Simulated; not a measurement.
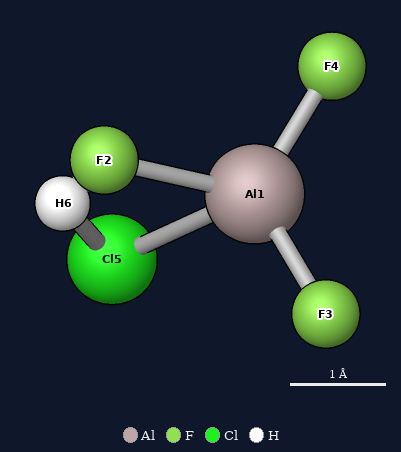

Figure 1. The input geometry (ball-and-stick view, seen at a tilt; atoms are numbered from 1 in the order of the input). Sticks mark near contacts.

## AlHClF₃: molecular dynamics (part 1 of 3)

System: AlHClF₃.
Method: RHF/def2-SVP.

It belongs to a series of runs on one base structure; here: dynamics from the highest image of the converged band. Figures and captions count atoms from 1; the log counts them from 0 in places.

Output
```
Engine: dft, x86_64-unknown-linux-gnu
Functional definition: HF
  exchange = exact_x
  correlation = 0
807 factors; integrals over basis functions are off by at most 3.7e-4 eV
mean field evaluation 1: about -27210.1919 eV, gradient 4.2e1 eV
mean field evaluation 2: about -27210.2270 eV, gradient 4.3e1 eV
mean field evaluation 4: about -27213.3441 eV, gradient 1.7e0 eV
mean field evaluation 8: about -27213.3635 eV, gradient 1.0e-1 eV
mean field -27213.36354301 eV, -1000.0726643255 hartree, gradient 3.1e-5 eV, S^2 0.000000; 0 other end points of the search recorded, 0 dependent functions left out
the calculation of the forces begins
reference -27213.36354301 eV, -1000.0726643255 hartree; 29, 29 occupied and 54, 54 virtual orbitals, 807 factors
md step     0: t =     0.00 fs  T =   100.0 K  F+E_penalty+E_count = -27213.36354301 eV  E_kin = 0.051704 eV  conserved = -27213.31183901 eV  (35 SCF iters)
these checks for a lower state are left out or cut short: starts, cluster_reference, orbital_swaps, neighbouring_geometries, increment
807 factors; integrals over basis functions are off by at most 3.7e-4 eV
mean field evaluation 16: about -27213.3634 eV, gradient 4.1e-4 eV
mean field -27213.36343832 eV, -1000.0726604780 hartree, gradient 6.4e-5 eV, S^2 0.000000; 0 other end points of the search recorded, 0 dependent functions left out
the calculation of the forces begins
reference -27213.36343832 eV, -1000.0726604780 hartree; 29, 29 occupied and 54, 54 virtual orbitals, 807 factors
md step     1: t =     0.50 fs  T =    99.8 K  F+E_penalty+E_count = -27213.36343832 eV  E_kin = 0.051599 eV  conserved = -27213.31183948 eV  (33 SCF iters)
[... from here on the SCF iterations and repeated set-up lines of each step are left out, up to the last step ...]
md step     2: t =     1.00 fs  T =    99.2 K  F+E_penalty+E_count = -27213.36312884 eV  E_kin = 0.051294 eV  conserved = -27213.31183534 eV  (33 SCF iters)
md step     3: t =     1.50 fs  T =    98.4 K  F+E_penalty+E_count = -27213.36269211 eV  E_kin = 0.050865 eV  conserved = -27213.31182711 eV  (33 SCF iters)
md step     4: t =     2.00 fs  T =    97.6 K  F+E_penalty+E_count = -27213.36227328 eV  E_kin = 0.050458 eV  conserved = -27213.31181528 eV  (33 SCF iters)
md step     5: t =     2.50 fs  T =    97.2 K  F+E_penalty+E_count = -27213.36207653 eV  E_kin = 0.050276 eV  conserved = -27213.31180066 eV  (33 SCF iters)
md step     6: t =     3.00 fs  T =    97.8 K  F+E_penalty+E_count = -27213.36235237 eV  E_kin = 0.050569 eV  conserved = -27213.31178385 eV  (33 SCF iters)
md step     7: t =     3.50 fs  T =    99.8 K  F+E_penalty+E_count = -27213.36338453 eV  E_kin = 0.051618 eV  conserved = -27213.31176665 eV  (33 SCF iters)
md step     8: t =     4.00 fs  T =   103.9 K  F+E_penalty+E_count = -27213.36547131 eV  E_kin = 0.053721 eV  conserved = -27213.31174999 eV  (33 SCF iters)
md step     9: t =     4.50 fs  T =   110.6 K  F+E_penalty+E_count = -27213.36890786 eV  E_kin = 0.057172 eV  conserved = -27213.31173538 eV  (33 SCF iters)
md step    10: t =     5.00 fs  T =   120.4 K  F+E_penalty+E_count = -27213.37396416 eV  E_kin = 0.062239 eV  conserved = -27213.31172469 eV  (33 SCF iters)
md step    11: t =     5.50 fs  T =   133.7 K  F+E_penalty+E_count = -27213.38085861 eV  E_kin = 0.069138 eV  conserved = -27213.31172030 eV  (33 SCF iters)
md step    12: t =     6.00 fs  T =   150.9 K  F+E_penalty+E_count = -27213.38972521 eV  E_kin = 0.078000 eV  conserved = -27213.31172516 eV  (33 SCF iters)
md step    13: t =     6.50 fs  T =   171.8 K  F+E_penalty+E_count = -27213.40057343 eV  E_kin = 0.088831 eV  conserved = -27213.31174268 eV  (32 SCF iters)
md step    14: t =     7.00 fs  T =   196.2 K  F+E_penalty+E_count = -27213.41324324 eV  E_kin = 0.101467 eV  conserved = -27213.31177589 eV  (33 SCF iters)
md step    15: t =     7.50 fs  T =   223.5 K  F+E_penalty+E_count = -27213.42736670 eV  E_kin = 0.115541 eV  conserved = -27213.31182581 eV  (33 SCF iters)
md step    16: t =     8.00 fs  T =   252.3 K  F+E_penalty+E_count = -27213.44236017 eV  E_kin = 0.130472 eV  conserved = -27213.31188850 eV  (33 SCF iters)
md step    17: t =     8.50 fs  T =   281.5 K  F+E_penalty+E_count = -27213.45748713 eV  E_kin = 0.145535 eV  conserved = -27213.31195249 eV  (33 SCF iters)
md step    18: t =     9.00 fs  T =   309.5 K  F+E_penalty+E_count = -27213.47203005 eV  E_kin = 0.160033 eV  conserved = -27213.31199723 eV  (33 SCF iters)
md step    19: t =     9.50 fs  T =   335.7 K  F+E_penalty+E_count = -27213.48557718 eV  E_kin = 0.173578 eV  conserved = -27213.31199951 eV  (33 SCF iters)
md step    20: t =    10.00 fs  T =   360.5 K  F+E_penalty+E_count = -27213.49832928 eV  E_kin = 0.186381 eV  conserved = -27213.31194829 eV  (33 SCF iters)
md step    21: t =    10.50 fs  T =   385.6 K  F+E_penalty+E_count = -27213.51121151 eV  E_kin = 0.199349 eV  conserved = -27213.31186296 eV  (35 SCF iters)
md step    22: t =    11.00 fs  T =   413.4 K  F+E_penalty+E_count = -27213.52554722 eV  E_kin = 0.213750 eV  conserved = -27213.31179692 eV  (33 SCF iters)
md step    23: t =    11.50 fs  T =   445.7 K  F+E_penalty+E_count = -27213.54227173 eV  E_kin = 0.230461 eV  conserved = -27213.31181078 eV  (33 SCF iters)
md step    24: t =    12.00 fs  T =   481.9 K  F+E_penalty+E_count = -27213.56108718 eV  E_kin = 0.249161 eV  conserved = -27213.31192627 eV  (33 SCF iters)
md step    25: t =    12.50 fs  T =   518.5 K  F+E_penalty+E_count = -27213.58020484 eV  E_kin = 0.268104 eV  conserved = -27213.31210078 eV  (33 SCF iters)
md step    26: t =    13.00 fs  T =   550.8 K  F+E_penalty+E_count = -27213.59701424 eV  E_kin = 0.284764 eV  conserved = -27213.31225016 eV  (33 SCF iters)
md step    27: t =    13.50 fs  T =   574.5 K  F+E_penalty+E_count = -27213.60933953 eV  E_kin = 0.297038 eV  conserved = -27213.31230143 eV  (33 SCF iters)
md step    28: t =    14.00 fs  T =   588.5 K  F+E_penalty+E_count = -27213.61652816 eV  E_kin = 0.304298 eV  conserved = -27213.31223052 eV  (33 SCF iters)
md step    29: t =    14.50 fs  T =   595.2 K  F+E_penalty+E_count = -27213.61981269 eV  E_kin = 0.307748 eV  conserved = -27213.31206494 eV  (33 SCF iters)
md step    30: t =    15.00 fs  T =   599.6 K  F+E_penalty+E_count = -27213.62188787 eV  E_kin = 0.310025 eV  conserved = -27213.31186296 eV  (33 SCF iters)
md step    31: t =    15.50 fs  T =   607.9 K  F+E_penalty+E_count = -27213.62599859 eV  E_kin = 0.314308 eV  conserved = -27213.31169074 eV  (33 SCF iters)
md step    32: t =    16.00 fs  T =   625.3 K  F+E_penalty+E_count = -27213.63489034 eV  E_kin = 0.323283 eV  conserved = -27213.31160704 eV  (33 SCF iters)
md step    33: t =    16.50 fs  T =   654.2 K  F+E_penalty+E_count = -27213.64987831 eV  E_kin = 0.338226 eV  conserved = -27213.31165276 eV  (33 SCF iters)
md step    34: t =    17.00 fs  T =   693.1 K  F+E_penalty+E_count = -27213.67022216 eV  E_kin = 0.358384 eV  conserved = -27213.31183790 eV  (33 SCF iters)
md step    35: t =    17.50 fs  T =   736.7 K  F+E_penalty+E_count = -27213.69302432 eV  E_kin = 0.380902 eV  conserved = -27213.31212261 eV  (33 SCF iters)
md step    36: t =    18.00 fs  T =   776.6 K  F+E_penalty+E_count = -27213.71393923 eV  E_kin = 0.401540 eV  conserved = -27213.31239962 eV  (33 SCF iters)
md step    37: t =    18.50 fs  T =   805.3 K  F+E_penalty+E_count = -27213.72889970 eV  E_kin = 0.416390 eV  conserved = -27213.31251012 eV  (33 SCF iters)
md step    38: t =    19.00 fs  T =   820.4 K  F+E_penalty+E_count = -27213.73653069 eV  E_kin = 0.424202 eV  conserved = -27213.31232872 eV  (33 SCF iters)
md step    39: t =    19.50 fs  T =   827.8 K  F+E_penalty+E_count = -27213.73989899 eV  E_kin = 0.427997 eV  conserved = -27213.31190225 eV  (33 SCF iters)
md step    40: t =    20.00 fs  T =   839.6 K  F+E_penalty+E_count = -27213.74560262 eV  E_kin = 0.434096 eV  conserved = -27213.31150635 eV  (33 SCF iters)
md step    41: t =    20.50 fs  T =   866.7 K  F+E_penalty+E_count = -27213.75963415 eV  E_kin = 0.448139 eV  conserved = -27213.31149529 eV  (33 SCF iters)
md step    42: t =    21.00 fs  T =   910.5 K  F+E_penalty+E_count = -27213.78260914 eV  E_kin = 0.470760 eV  conserved = -27213.31184947 eV  (33 SCF iters)
md step    43: t =    21.50 fs  T =   961.1 K  F+E_penalty+E_count = -27213.80923431 eV  E_kin = 0.496902 eV  conserved = -27213.31233190 eV  (34 SCF iters)
md step    44: t =    22.00 fs  T =  1004.8 K  F+E_penalty+E_count = -27213.83214384 eV  E_kin = 0.519533 eV  conserved = -27213.31261041 eV  (33 SCF iters)
md step    45: t =    22.50 fs  T =  1033.5 K  F+E_penalty+E_count = -27213.84690166 eV  E_kin = 0.534345 eV  conserved = -27213.31255654 eV  (33 SCF iters)
md step    46: t =    23.00 fs  T =  1048.0 K  F+E_penalty+E_count = -27213.85410244 eV  E_kin = 0.541838 eV  conserved = -27213.31226403 eV  (33 SCF iters)
md step    47: t =    23.50 fs  T =  1056.4 K  F+E_penalty+E_count = -27213.85811558 eV  E_kin = 0.546199 eV  conserved = -27213.31191650 eV  (33 SCF iters)
md step    48: t =    24.00 fs  T =  1068.8 K  F+E_penalty+E_count = -27213.86429804 eV  E_kin = 0.552621 eV  conserved = -27213.31167698 eV  (33 SCF iters)
md step    49: t =    24.50 fs  T =  1092.3 K  F+E_penalty+E_count = -27213.87641484 eV  E_kin = 0.564778 eV  conserved = -27213.31163701 eV  (33 SCF iters)
md step    50: t =    25.00 fs  T =  1128.1 K  F+E_penalty+E_count = -27213.89505026 eV  E_kin = 0.583264 eV  conserved = -27213.31178581 eV  (33 SCF iters)
md step    51: t =    25.50 fs  T =  1170.6 K  F+E_penalty+E_count = -27213.91737577 eV  E_kin = 0.605234 eV  conserved = -27213.31214205 eV  (33 SCF iters)
md step    52: t =    26.00 fs  T =  1209.4 K  F+E_penalty+E_count = -27213.93786137 eV  E_kin = 0.625333 eV  conserved = -27213.31252854 eV  (33 SCF iters)
md step    53: t =    26.50 fs  T =  1233.9 K  F+E_penalty+E_count = -27213.95073320 eV  E_kin = 0.638000 eV  conserved = -27213.31273340 eV  (33 SCF iters)
md step    54: t =    27.00 fs  T =  1239.1 K  F+E_penalty+E_count = -27213.95322307 eV  E_kin = 0.640649 eV  conserved = -27213.31257430 eV  (33 SCF iters)
md step    55: t =    27.50 fs  T =  1230.3 K  F+E_penalty+E_count = -27213.94817460 eV  E_kin = 0.636094 eV  conserved = -27213.31208075 eV  (33 SCF iters)
md step    56: t =    28.00 fs  T =  1221.8 K  F+E_penalty+E_count = -27213.94331564 eV  E_kin = 0.631728 eV  conserved = -27213.31158731 eV  (32 SCF iters)
md step    57: t =    28.50 fs  T =  1227.4 K  F+E_penalty+E_count = -27213.94612983 eV  E_kin = 0.634624 eV  conserved = -27213.31150626 eV  (33 SCF iters)
md step    58: t =    29.00 fs  T =  1249.2 K  F+E_penalty+E_count = -27213.95782580 eV  E_kin = 0.645910 eV  conserved = -27213.31191547 eV  (33 SCF iters)
md step    59: t =    29.50 fs  T =  1276.0 K  F+E_penalty+E_count = -27213.97222790 eV  E_kin = 0.659759 eV  conserved = -27213.31246913 eV  (33 SCF iters)
md step    60: t =    30.00 fs  T =  1292.1 K  F+E_penalty+E_count = -27213.98081241 eV  E_kin = 0.668054 eV  conserved = -27213.31275792 eV  (32 SCF iters)
md step    61: t =    30.50 fs  T =  1288.5 K  F+E_penalty+E_count = -27213.97885677 eV  E_kin = 0.666211 eV  conserved = -27213.31264532 eV  (33 SCF iters)
md step    62: t =    31.00 fs  T =  1267.7 K  F+E_penalty+E_count = -27213.96774114 eV  E_kin = 0.655473 eV  conserved = -27213.31226847 eV  (33 SCF iters)
md step    63: t =    31.50 fs  T =  1240.2 K  F+E_penalty+E_count = -27213.95307518 eV  E_kin = 0.641218 eV  conserved = -27213.31185766 eV  (33 SCF iters)
md step    64: t =    32.00 fs  T =  1217.7 K  F+E_penalty+E_count = -27213.94118186 eV  E_kin = 0.629584 eV  conserved = -27213.31159810 eV  (35 SCF iters)
md step    65: t =    32.50 fs  T =  1207.9 K  F+E_penalty+E_count = -27213.93611480 eV  E_kin = 0.624529 eV  conserved = -27213.31158589 eV  (33 SCF iters)
md step    66: t =    33.00 fs  T =  1211.2 K  F+E_penalty+E_count = -27213.93805899 eV  E_kin = 0.626232 eV  conserved = -27213.31182664 eV  (33 SCF iters)
md step    67: t =    33.50 fs  T =  1220.5 K  F+E_penalty+E_count = -27213.94325251 eV  E_kin = 0.631022 eV  conserved = -27213.31223097 eV  (33 SCF iters)
md step    68: t =    34.00 fs  T =  1224.0 K  F+E_penalty+E_count = -27213.94549254 eV  E_kin = 0.632883 eV  conserved = -27213.31260977 eV  (33 SCF iters)
md step    69: t =    34.50 fs  T =  1211.7 K  F+E_penalty+E_count = -27213.93918901 eV  E_kin = 0.626473 eV  conserved = -27213.31271618 eV  (33 SCF iters)
md step    70: t =    35.00 fs  T =  1181.2 K  F+E_penalty+E_count = -27213.92312394 eV  E_kin = 0.610727 eV  conserved = -27213.31239728 eV  (33 SCF iters)
md step    71: t =    35.50 fs  T =  1142.5 K  F+E_penalty+E_count = -27213.90252856 eV  E_kin = 0.590729 eV  conserved = -27213.31179971 eV  (33 SCF iters)
md step    72: t =    36.00 fs  T =  1112.5 K  F+E_penalty+E_count = -27213.88659459 eV  E_kin = 0.575221 eV  conserved = -27213.31137348 eV  (32 SCF iters)
md step    73: t =    36.50 fs  T =  1102.9 K  F+E_penalty+E_count = -27213.88173192 eV  E_kin = 0.570242 eV  conserved = -27213.31149032 eV  (32 SCF iters)
md step    74: t =    37.00 fs  T =  1110.4 K  F+E_penalty+E_count = -27213.88618552 eV  E_kin = 0.574144 eV  conserved = -27213.31204155 eV  (33 SCF iters)
md step    75: t =    37.50 fs  T =  1119.9 K  F+E_penalty+E_count = -27213.89160820 eV  E_kin = 0.579050 eV  conserved = -27213.31255810 eV  (33 SCF iters)
md step    76: t =    38.00 fs  T =  1116.4 K  F+E_penalty+E_count = -27213.88992921 eV  E_kin = 0.577245 eV  conserved = -27213.31268433 eV  (33 SCF iters)
md step    77: t =    38.50 fs  T =  1095.5 K  F+E_penalty+E_count = -27213.87882536 eV  E_kin = 0.566411 eV  conserved = -27213.31241481 eV  (33 SCF iters)
md step    78: t =    39.00 fs  T =  1064.0 K  F+E_penalty+E_count = -27213.86210004 eV  E_kin = 0.550128 eV  conserved = -27213.31197227 eV  (33 SCF iters)
md step    79: t =    39.50 fs  T =  1034.4 K  F+E_penalty+E_count = -27213.84644181 eV  E_kin = 0.534841 eV  conserved = -27213.31160081 eV  (33 SCF iters)
md step    80: t =    40.00 fs  T =  1017.6 K  F+E_penalty+E_count = -27213.83759950 eV  E_kin = 0.526139 eV  conserved = -27213.31146002 eV  (33 SCF iters)
md step    81: t =    40.50 fs  T =  1017.6 K  F+E_penalty+E_count = -27213.83776764 eV  E_kin = 0.526163 eV  conserved = -27213.31160488 eV  (33 SCF iters)
md step    82: t =    41.00 fs  T =  1030.3 K  F+E_penalty+E_count = -27213.84466903 eV  E_kin = 0.532682 eV  conserved = -27213.31198655 eV  (33 SCF iters)
md step    83: t =    41.50 fs  T =  1044.3 K  F+E_penalty+E_count = -27213.85238978 eV  E_kin = 0.539944 eV  conserved = -27213.31244563 eV  (33 SCF iters)
md step    84: t =    42.00 fs  T =  1046.9 K  F+E_penalty+E_count = -27213.85400135 eV  E_kin = 0.541273 eV  conserved = -27213.31272836 eV  (33 SCF iters)
md step    85: t =    42.50 fs  T =  1030.7 K  F+E_penalty+E_count = -27213.84553093 eV  E_kin = 0.532932 eV  conserved = -27213.31259844 eV  (33 SCF iters)
md step    86: t =    43.00 fs  T =  1000.6 K  F+E_penalty+E_count = -27213.82939432 eV  E_kin = 0.517335 eV  conserved = -27213.31205970 eV  (35 SCF iters)
md step    87: t =    43.50 fs  T =   971.9 K  F+E_penalty+E_count = -27213.81400583 eV  E_kin = 0.502513 eV  conserved = -27213.31149237 eV  (33 SCF iters)
md step    88: t =    44.00 fs  T =   960.3 K  F+E_penalty+E_count = -27213.80793267 eV  E_kin = 0.496538 eV  conserved = -27213.31139439 eV  (33 SCF iters)
md step    89: t =    44.50 fs  T =   968.5 K  F+E_penalty+E_count = -27213.81262743 eV  E_kin = 0.500762 eV  conserved = -27213.31186541 eV  (33 SCF iters)
md step    90: t =    45.00 fs  T =   983.5 K  F+E_penalty+E_count = -27213.82100505 eV  E_kin = 0.508515 eV  conserved = -27213.31249046 eV  (33 SCF iters)
md step    91: t =    45.50 fs  T =   987.7 K  F+E_penalty+E_count = -27213.82346115 eV  E_kin = 0.510670 eV  conserved = -27213.31279127 eV  (33 SCF iters)
md step    92: t =    46.00 fs  T =   971.7 K  F+E_penalty+E_count = -27213.81504886 eV  E_kin = 0.502417 eV  conserved = -27213.31263144 eV  (33 SCF iters)
md step    93: t =    46.50 fs  T =   939.3 K  F+E_penalty+E_count = -27213.79783422 eV  E_kin = 0.485640 eV  conserved = -27213.31219404 eV  (33 SCF iters)
md step    94: t =    47.00 fs  T =   902.5 K  F+E_penalty+E_count = -27213.77835574 eV  E_kin = 0.466603 eV  conserved = -27213.31175252 eV  (33 SCF iters)
md step    95: t =    47.50 fs  T =   874.0 K  F+E_penalty+E_count = -27213.76342628 eV  E_kin = 0.451915 eV  conserved = -27213.31151124 eV  (33 SCF iters)
md step    96: t =    48.00 fs  T =   861.2 K  F+E_penalty+E_count = -27213.75682194 eV  E_kin = 0.445260 eV  conserved = -27213.31156192 eV  (33 SCF iters)
md step    97: t =    48.50 fs  T =   862.3 K  F+E_penalty+E_count = -27213.75774629 eV  E_kin = 0.445862 eV  conserved = -27213.31188439 eV  (33 SCF iters)
md step    98: t =    49.00 fs  T =   868.1 K  F+E_penalty+E_count = -27213.76117624 eV  E_kin = 0.448833 eV  conserved = -27213.31234284 eV  (32 SCF iters)
md step    99: t =    49.50 fs  T =   865.4 K  F+E_penalty+E_count = -27213.76011389 eV  E_kin = 0.447422 eV  conserved = -27213.31269173 eV  (33 SCF iters)
md step   100: t =    50.00 fs  T =   844.8 K  F+E_penalty+E_count = -27213.74948184 eV  E_kin = 0.436820 eV  conserved = -27213.31266152 eV  (33 SCF iters)
md step   101: t =    50.50 fs  T =   808.4 K  F+E_penalty+E_count = -27213.73013827 eV  E_kin = 0.417967 eV  conserved = -27213.31217177 eV  (33 SCF iters)
md step   102: t =    51.00 fs  T =   770.2 K  F+E_penalty+E_count = -27213.70977456 eV  E_kin = 0.398246 eV  conserved = -27213.31152896 eV  (33 SCF iters)
md step   103: t =    51.50 fs  T =   748.2 K  F+E_penalty+E_count = -27213.69810050 eV  E_kin = 0.386833 eV  conserved = -27213.31126703 eV  (33 SCF iters)
md step   104: t =    52.00 fs  T =   749.2 K  F+E_penalty+E_count = -27213.69898307 eV  E_kin = 0.387356 eV  conserved = -27213.31162715 eV  (33 SCF iters)
md step   105: t =    52.50 fs  T =   763.5 K  F+E_penalty+E_count = -27213.70705414 eV  E_kin = 0.394783 eV  conserved = -27213.31227068 eV  (33 SCF iters)
md step   106: t =    53.00 fs  T =   773.4 K  F+E_penalty+E_count = -27213.71256315 eV  E_kin = 0.399895 eV  conserved = -27213.31266827 eV  (33 SCF iters)
md step   107: t =    53.50 fs  T =   767.1 K  F+E_penalty+E_count = -27213.70920902 eV  E_kin = 0.396618 eV  conserved = -27213.31259096 eV  (33 SCF iters)
md step   108: t =    54.00 fs  T =   745.9 K  F+E_penalty+E_count = -27213.69783740 eV  E_kin = 0.385659 eV  conserved = -27213.31217820 eV  (36 SCF iters)
md step   109: t =    54.50 fs  T =   721.2 K  F+E_penalty+E_count = -27213.68460586 eV  E_kin = 0.372893 eV  conserved = -27213.31171257 eV  (33 SCF iters)
md step   110: t =    55.00 fs  T =   706.5 K  F+E_penalty+E_count = -27213.67670085 eV  E_kin = 0.365275 eV  conserved = -27213.31142634 eV  (33 SCF iters)
md step   111: t =    55.50 fs  T =   710.1 K  F+E_penalty+E_count = -27213.67860985 eV  E_kin = 0.367174 eV  conserved = -27213.31143620 eV  (25 SCF iters)
md step   112: t =    56.00 fs  T =   731.9 K  F+E_penalty+E_count = -27213.69017486 eV  E_kin = 0.378434 eV  conserved = -27213.31174111 eV  (33 SCF iters)
md step   113: t =    56.50 fs  T =   762.8 K  F+E_penalty+E_count = -27213.70661028 eV  E_kin = 0.394389 eV  conserved = -27213.31222119 eV  (33 SCF iters)
```

Timing: the run behind this (6 atoms in its input) took 2.5 min of wall time on one thread of Intel Xeon 6975P-C (Granite Rapids), with a peak memory of 0.17 GiB. The command was `dft run input.yaml --threads 1 --pin off --max-ram 2048MiB --backend cpu --events-out ev --progress --plain --runs-dir out`. The host was shared, so the time is rough. The program was a development build.
